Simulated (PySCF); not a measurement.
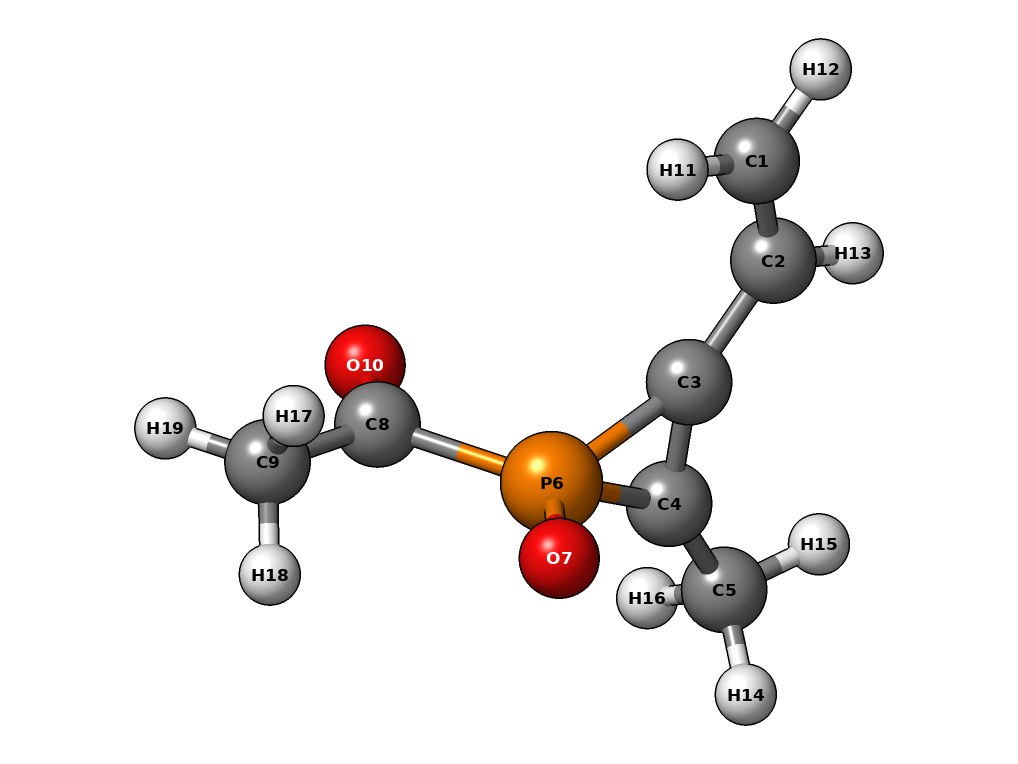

Every bond is drawn as one stick. Computed geometry: GFN2-xTB optimisation. No frequency run is at hand to confirm it as a minimum. Method: PBE0/pcSseg-1 (PySCF 2.14.0).

Which bond between heavy atoms has the highest Mayer bond order?

Answer. C8–O10, 2.01, at a length of 1.196 Å.

List the Mayer bond orders of C1–C2, C2–C3, C3–C4, C3–P6, C4–C5, C4–P6, P6–O7, P6–C8, C8–C9, C8–O10 (bonds between heavy atoms, one of each equivalent set).

| bond | Mayer order | length (Å) |
| --- | --- | --- |
| C1–C2 | 1.92 | 1.330 |
| C2–C3 | 1.08 | 1.425 |
| C3–C4 | 1.46 | 1.347 |
| C3–P6 | 0.82 | 1.809 |
| C4–C5 | 1.12 | 1.469 |
| C4–P6 | 0.84 | 1.814 |
| P6–O7 | 1.85 | 1.474 |
| P6–C8 | 0.76 | 1.863 |
| C8–C9 | 1.00 | 1.485 |
| C8–O10 | 2.01 | 1.196 |

The geometry is semi-empirical. Around P such bond lengths and angles can be off by a tenth of an ångström or more and by several degrees, and values that hang on the shape move with them.

The PBE0/pcSseg-1 NMR shielding run behind this (19 atoms in its input) took 48 s of wall time on one thread of Arm Neoverse V1, with a peak memory of 1 GiB. The host was shared with other jobs, which can slow a run.
